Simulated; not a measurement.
Re: single-point calculation

The run: single-point calculation of Re (P6₃/mmc, 2 atoms in the cell). Method and program: DFT, LDA, plane waves, PAW, Ueff = 2 eV on Re d, no spin polarisation (unnamed code).

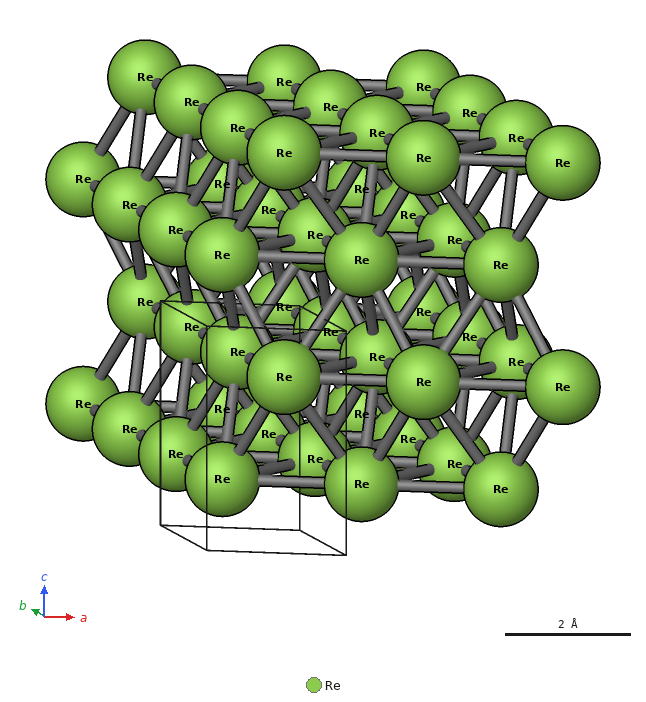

**Figure 1.** The structure as given in the input (ball-and-stick view of the cell of the calculation, repeated 3 × 4 × 2, seen slightly off an axis). An atom can appear more than once, as a periodic image.

Input file
```yaml
crystal:
  lattice:
    - [2.2842691704, 0.0, 0.0]
    - [-1.1421345852, 1.9782351306, 0.0]
    - [0.0, 0.0, 3.6797563313]
  atoms:
    - { symbol: Re, position: [0.3333333333, 0.6666666667, 0.25] }
    - { symbol: Re, position: [0.6666666667, 0.3333333333, 0.75] }
kpoints:
  mp_grid: { grid: [18, 18, 10] }
  band_path:
    path:
      - [0.0, 0.0, 0.0]
      - [0.5, 0.0, 0.0]
      - [0.3333333333, 0.3333333333, 0.0]
      - [0.0, 0.0, 0.0]
      - [0.0, 0.0, 0.5]
      - [0.5, 0.0, 0.5]
      - [0.3333333333, 0.3333333333, 0.5]
      - [0.0, 0.0, 0.5]
      - [0.5, 0.0, 0.5]
    npoints: 8
scf:
  occupations: { method: fermi_dirac, width: 0.08 }
hamiltonian:
  xc: lda
  pseudopotentials: { kind: paw, source: jth }
  hubbard: { sites: [{ species: Re, l: d, u_eff: 2.0 }], double_counting: fll }
output:
  forces: true
  stress: true
  eigenvalues: true
  populations: true
  write_density: true
  write_potential: true
  elf: true
  volumetric_format: npy
```

Hardware: 1 thread of Arm Neoverse V1, 112 GiB of memory available, shared host.

Launched with:
```bash
dft run input.yaml --threads 1 --pin off --max-ram 2048MiB --backend cpu --events-out ev --progress --plain --runs-dir out
```

What the program printed
```
Warning: [file] the checks of this Re dataset prove no rule for summing its radial tables, as where they were carried onto another mesh than they were made on, and Gregory's rule is taken, under which a leading mesh point left out moves its sums only by what lay on the interval it spanned. That does not make them correct, and they differ from Quantum ESPRESSO's on this file; a re-export a fraction of a mesh step off can move them. hamiltonian.pseudopotentials.radial_quadrature: simpson_from_first_knot sums it by `pw.x`'s rule; on a PAW file no value gives `pw.x`'s numbers. What more to know: hamiltonian.pseudopotentials.radial_quadrature, in the input reference
Re: projections on atomic orbitals take those of the free atom [Kr 4d10 4f14] 5s2 5p6 5d5 6s2 6p0, of charge +0.00 (hamiltonian.pseudopotentials.projection_atoms); the dataset's partial waves leave at most 2.8e-5 of an orbital's norm unspanned inside its sphere
Engine: dft, aarch64-unknown-linux-gnu
Pseudopotentials: kind: paw
Pseudopotential: Re, paw, valence charge 15, recommended cutoff 1290 eV (normal), Re.paw
Functional definition: SPW92
  exchange = slater_x
  correlation = pw_c
Crystal: 2 atoms, lattice volume = 16.628 Å³
Basis set: ecut = 1290 eV, 1761 PW (Γ)
Bands: 19, of which v1, the nominal top of the filled ones, is band 15 counted from 1 (14 counted from 0)
Symmetry: 24 space group operations
Space group: P63/mmc (ITA 194), of the structure as read, at distance tolerance 2.6e-5 Å
k-points: 222 of 3240
Non-local potential: Re, projectors of the file, l = 0: 2, l = 1: 2, l = 2: 2
PAW form: compensated (Kresse and Joubert's): semilocal exchange-correlation on the pseudo side sees the compensation charge
PAW one-centre angular grid: Re, 590 points (default); XC on 64 Gauss nodes
Initial density: superposition of atomic densities (chi_scale 0.1, normalization cell)
Initial wavefunctions: pseudopotential atomic-orbital guess
Functional: x = slater, c = lda
iter 1 solved again at ethr=4.17e-4 eV; its pass at ethr=3.10e-3 eV (dr2=1.25e-1 eV) is discarded
SCF iter   1: F=—  HF=-21107.713898 eV  |F-HF|=—  |Δ(HF+E_count)|=         —  Δρ=4.11e-2  dr2=1.26e-1  ethr=4.17e-4  ⟨swp⟩=1.0  Hψ=32053  notcnv=0
preconditioner: auto → none  [metal: Δε(μ)=0.006 eV  Ē_g=11.921 eV  σ=0.080 eV  W_gap=0.02  n_scr=2 (ndim 8)  ℏωp=34.1 eV  f_vac=0.000  D(μ)=0.82/eV (n_scr^D=2)  sad-step TF]
SCF iter   2: F=—  HF=-21108.047936 eV  |F-HF|=—  |Δ(HF+E_count)|=   3.34e-1  Δρ=2.13e-2  dr2=2.59e-2  ethr=4.17e-4  ⟨swp⟩=2.4  Hψ=8561  notcnv=0
SCF iter   3: F=—  HF=-21108.215482 eV  |F-HF|=—  |Δ(HF+E_count)|=   1.68e-1  Δρ=2.19e-3  dr2=3.94e-4  ethr=8.64e-5  ⟨swp⟩=2.5  Hψ=8629  notcnv=0
SCF iter   4: F=—  HF=-21108.215359 eV  |F-HF|=—  |Δ(HF+E_count)|=   1.23e-4  Δρ=7.30e-4  dr2=3.54e-5  ethr=1.31e-6  ⟨swp⟩=2.0  Hψ=7798  notcnv=0
SCF iter   5: F=—  HF=-21108.215367 eV  |F-HF|=—  |Δ(HF+E_count)|=   8.34e-6  Δρ=1.52e-4  dr2=1.59e-6  ethr=1.18e-7  ⟨swp⟩=1.8  Hψ=5355  notcnv=0
SCF iter   6: F=-21108.215367 eV  HF=-21108.215367 eV  |F-HF|=3.86e-10  |Δ(HF+E_count)|=   2.73e-7  Δρ=1.61e-5  dr2=2.07e-8  ethr=3.33e-10  ⟨swp⟩=9.6  Hψ=29648  notcnv=0
SCF 1 converged in 6 iterations: F = -21108.215367 eV  dr2 = 2.07e-8
  greatest PAW one-centre occupation: 1.002 electrons in one spin orbital (limit 2), on the Re atom at site 1 (counted from 0), in its partial waves of l = 0
NSCF: frozen V_eff on 65 k-points
SCF converged after 6 iterations
Free energy (F): -21108.215367 eV
Harris-Foulkes:  -21108.215367 eV  (|F-HF|=3.86e-10)
Internal energy: -21108.197350 eV  (E = F + TS)
E sigma→0 (E₀):  -21108.206359 eV
Entropy (-TS):   -0.018017 eV (-9.009 meV/atom)
Fermi energy:    43.583855 eV
--- Per-component energies (eV) ---
  E_band       = 389.184682
  E_kinetic    = 1098.227922
  E_local      = -305.669047  (includes V_loc(G=0)·N_el)
  E_nonlocal   = -14.448193
  E_hartree    = 372.069923
  E_xc         = -798.654739
  E_vxc        = -733.806926  (∫ρ·V_xc dr)
  E_hubbard    = 4.697975  (on-site DFT+U / exact-exchange correction)
  E_vhub       = -3.061818  (the Hubbard potential's part of the band-sum identity)
  E_paw        = -16845.525355  (= ΣΔE_a)
  E_vpaw       = -396.192326  (= ΣTr[D̂ρ^β])
  E_aug_tail   = -0.000005  (compensation charges beyond the density's cutoff)
  E_ewald      = -4618.895831
  E_smearing   = -0.018017  (= −TS)
  E_closure    = 0.000000  (closes the sum)
  Σ components = -21108.215367   (vs F -21108.215367, Δ=0.00e0)
--- Forces (eV/Å), atoms counted from 1 ---
  atom   1  Re    -0.00000000    -0.00000000     0.00000000
  atom   2  Re    -0.00000000     0.00000000     0.00000000
  max |Σ_I F_I| component: 3.70e-17 eV/Å
--- Stress (GPa, compression-positive) ---
      683.367745       0.000000       0.000000
       -0.000000     683.367745       0.000000
        0.000000       0.000000     682.755005
  P = ⅓ Tr σ = 683.1635 GPa (6831.635 kbar)
--- Band table (eV; the first three rows and the last of 222) ---
  k-point 0: bands = ["-37.6114", "-36.3576", "-2.9651", "2.8528", "2.8528", "3.7578", "3.7578", "3.8851", "30.8176", "31.3620", "38.9500", "38.9500", "39.1384", "40.9272", "40.9272", "42.7791", "42.7791", "48.1305", "49.3017"]
  k-point 1: bands = ["-37.5826", "-36.3902", "-2.8242", "2.8742", "2.8742", "3.6737", "3.7348", "3.7348", "31.0850", "31.4593", "38.8255", "38.8255", "39.0140", "40.7419", "40.7419", "43.1582", "43.1582", "47.5444", "49.4520"]
  k-point 2: bands = ["-37.4984", "-36.4841", "-2.4109", "2.9364", "2.9364", "3.0801", "3.6684", "3.6684", "31.7420", "31.7994", "38.5952", "38.5952", "38.7241", "40.2726", "40.2726", "44.1343", "44.1343", "46.0588", "49.7409"]
  k-point 221: bands = ["-36.1092", "-36.1092", "-1.7065", "-1.7065", "-0.3825", "-0.3825", "2.7082", "2.7082", "33.9819", "33.9819", "36.1807", "36.1807", "40.7466", "40.7466", "42.5677", "42.5677", "49.5182", "49.5182", "62.4608"]
Occupation matrices written to [file]
--- Löwdin populations: 2 sites ---
  site symbol       q [e]
     0     Re     14.9682
     1     Re     14.9682
  spilling = 0.002123 (of n_electrons = 30.000000)
```

File populations.tsv
```
# site	symbol	l	j	q
# orbitals = lowdin
# n_electrons = 30.000000
# spilling = 0.002123
# projection_atom_Re: [Kr 4d10 4f14] 5s2 5p6 5d5 6s2 6p0
0	Re	0_5S	-	1.752775
0	Re	0_6S	-	0.404826
0	Re	1_5P	-	5.764913
0	Re	1_6P	-	0.818286
0	Re	2_5D	-	6.227359
1	Re	0_5S	-	1.752775
1	Re	0_6S	-	0.404826
1	Re	1_5P	-	5.764913
1	Re	1_6P	-	0.818286
1	Re	2_5D	-	6.227359
```

File rho_z.tsv
```
# z_ang	rho[e/angstrom^3]
# format = dft-planar-average/11
# lattice	2.284269170	0.000000000	0.000000000
# lattice	-1.142134585	1.978235131	0.000000000
# lattice	0.000000000	0.000000000	3.679756331
# sites	2
# site	75	0.000000000	1.318823420	0.919939083
# site	75	1.142134585	0.659411710	2.759817248
0.000000	8.657975e-1
0.073595	8.857168e-1
0.147190	9.478294e-1
0.220785	1.057656e0
0.294381	1.219353e0
0.367976	1.430765e0
0.441571	1.680962e0
0.515166	1.950876e0
0.588761	2.216772e0
0.662356	2.455124e0
0.735951	2.646929e0
0.809546	2.779806e0
0.883142	2.847414e0
0.956737	2.847414e0
1.030332	2.779806e0
1.103927	2.646929e0
1.177522	2.455124e0
1.251117	2.216772e0
1.324712	1.950876e0
1.398307	1.680962e0
1.471903	1.430765e0
1.545498	1.219353e0
1.619093	1.057656e0
1.692688	9.478294e-1
1.766283	8.857168e-1
1.839878	8.657975e-1
1.913473	8.857168e-1
1.987068	9.478294e-1
2.060664	1.057656e0
2.134259	1.219353e0
2.207854	1.430765e0
2.281449	1.680962e0
2.355044	1.950876e0
2.428639	2.216772e0
2.502234	2.455124e0
2.575829	2.646929e0
2.649425	2.779806e0
2.723020	2.847414e0
2.796615	2.847414e0
2.870210	2.779806e0
2.943805	2.646929e0
3.017400	2.455124e0
3.090995	2.216772e0
3.164590	1.950876e0
3.238186	1.680962e0
3.311781	1.430765e0
3.385376	1.219353e0
3.458971	1.057656e0
3.532566	9.478294e-1
3.606161	8.857168e-1
```

File v_z.tsv
```
# z_ang	v_es[eV]	v_tot[eV]
# format = dft-planar-average/11
# xc	lda
# density_cutoff_ev	6450
# datasets	Re=:gregory:compensated
# lattice	2.284269170	0.000000000	0.000000000
# lattice	-1.142134585	1.978235131	0.000000000
# lattice	0.000000000	0.000000000	3.679756331
# sites	2
# site	75	0.000000000	1.318823420	0.919939083
# site	75	1.142134585	0.659411710	2.759817248
0.000000	3.051445e1	1.532134e1
0.073595	3.018389e1	1.489593e1
0.147190	2.928622e1	1.371489e1
0.220785	2.800292e1	1.196260e1
0.294381	2.649948e1	9.816652e0
0.367976	2.492105e1	7.443604e0
0.441571	2.336830e1	4.998669e0
0.515166	2.190629e1	2.622452e0
0.588761	2.058859e1	4.401799e-1
0.662356	1.946351e1	-1.440541e0
0.735951	1.857484e1	-2.930851e0
0.809546	1.795949e1	-3.962849e0
0.883142	1.764460e1	-4.490448e0
0.956737	1.764460e1	-4.490448e0
1.030332	1.795949e1	-3.962849e0
1.103927	1.857484e1	-2.930851e0
1.177522	1.946351e1	-1.440541e0
1.251117	2.058859e1	4.401799e-1
1.324712	2.190629e1	2.622452e0
1.398307	2.336830e1	4.998669e0
1.471903	2.492105e1	7.443604e0
1.545498	2.649948e1	9.816652e0
1.619093	2.800292e1	1.196260e1
1.692688	2.928622e1	1.371489e1
1.766283	3.018389e1	1.489593e1
1.839878	3.051445e1	1.532134e1
1.913473	3.018389e1	1.489593e1
1.987068	2.928622e1	1.371489e1
2.060664	2.800292e1	1.196260e1
2.134259	2.649948e1	9.816652e0
2.207854	2.492105e1	7.443604e0
2.281449	2.336830e1	4.998669e0
2.355044	2.190629e1	2.622452e0
2.428639	2.058859e1	4.401799e-1
2.502234	1.946351e1	-1.440541e0
2.575829	1.857484e1	-2.930851e0
2.649425	1.795949e1	-3.962849e0
2.723020	1.764460e1	-4.490448e0
2.796615	1.764460e1	-4.490448e0
2.870210	1.795949e1	-3.962849e0
2.943805	1.857484e1	-2.930851e0
3.017400	1.946351e1	-1.440541e0
3.090995	2.058859e1	4.401799e-1
3.164590	2.190629e1	2.622452e0
3.238186	2.336830e1	4.998669e0
3.311781	2.492105e1	7.443604e0
3.385376	2.649948e1	9.816652e0
3.458971	2.800292e1	1.196260e1
3.532566	2.928622e1	1.371489e1
3.606161	3.018389e1	1.489593e1
```

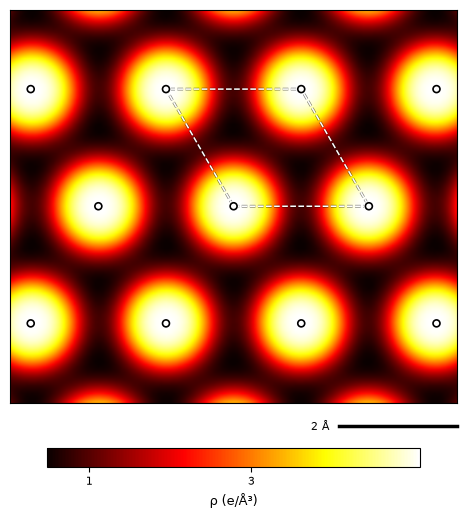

**Figure 2.** Valence charge density (pseudo) on the (001) plane of the conventional cell. Circles mark the nuclei in the plane (Re). Atoms in the plane: Re. Re–Re (2.28 Å): the density is about 0.94 e/Å³ at the midpoint. Away from the nuclei the density in this plane falls to 0.75 e/Å³ at its lowest. In a PAW calculation such maps are meaningful between the atoms, not at the nuclei.

Key numbers

- outcome: converged
- space group (tolerance 0.01 Å): P6₃/mmc (194)
- electrons treated: 30
- free energy: −21108.2154 eV
- Fermi energy: 43.584 eV
- pressure: 683.16 GPa
- largest force (length of the vector): under 0.001 eV/Å
- wall time: 39 s
- peak memory: 0.81 GiB

Remarks

Settings chosen away from the usual ones: hamiltonian.pseudopotentials = {"kind": "paw", "source": "jth"}, hamiltonian.hubbard = {"sites": [{"species": "Re", "l": "d", "u_eff": 2.0}], "double_counting": "fll"}. Spin–orbit coupling is left out, which matters for Re. The cell is under a pressure of 683 GPa at this level, so it is not at its equilibrium volume.
